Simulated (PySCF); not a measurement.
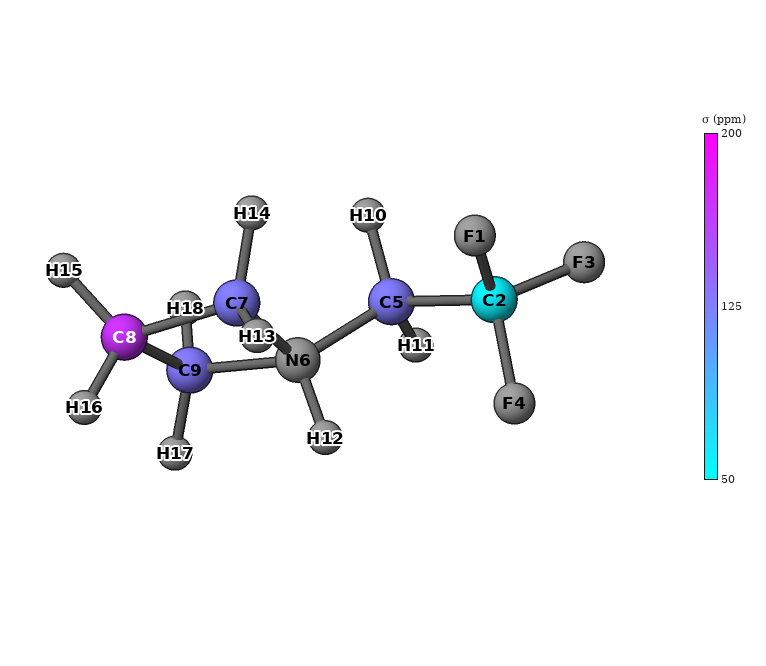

Atoms are coloured by their isotropic NMR shieldings (C only, the others grey). State: charge +1, singlet. Computed geometry: GFN2-xTB optimisation. No frequency run is at hand to confirm it as a minimum. Properties computed with GIAO PBE0/pcSseg-1 NMR shielding, non-relativistic, gas phase (PySCF 2.14.0).

Question: Which C atom is the most shielded (lowest chemical shift)?

Answer: C8 (169.1 ppm).

Question: Which C atom is the least shielded (highest chemical shift)?

Answer: C2 (57.9 ppm).

Question: How wide is the range of C shifts?

Answer: 111.2 ppm.

Give the isotropic NMR shieldings of the C atoms atom by atom.

| atom | σ (ppm) |
| --- | --- |
| C2 | 57.9 |
| C5 | 126.2 |
| C7 | 126.4 |
| C8 | 169.1 |
| C9 | 128.5 |

Time and hardware: the PBE0/pcSseg-1 NMR shielding run behind this (18 atoms in its input) needed 40 s on one thread of Intel Xeon Platinum 8488C, with a peak memory of 1 GiB. The host was shared with other jobs, which can slow a run.
